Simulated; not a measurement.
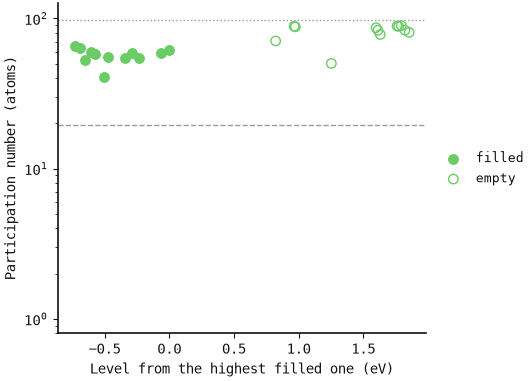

Levels near the gap of a 97-atom cell against the number of atoms over which each spreads (dotted: all atoms; dashed: a fifth of them). Host Mg₂Si with interstitial O.

Calculation on Mg64Si32O (defect cell), 97 atoms in the cell.

Method: DFT, r2SCAN, PAW, plane waves, one k point, (0.25, 0.25, 0.25).

> Which of these levels are localised (under the dashed line)?

No level is localised: every one shown spreads over more than a fifth of the cell's atoms.

> How far apart are the highest filled and the lowest empty level?

The lowest empty level lies 0.82 eV above the highest filled one.

One k point in a finite cell, so levels carry errors of tenths of an eV.

Run time: the r2SCAN single point behind this (97 atoms in its input) needed 12 s on one NVIDIA H100 GPU, with 4 threads of AMD EPYC 7R13. The host was shared, so the time is rough. The program was a development build.
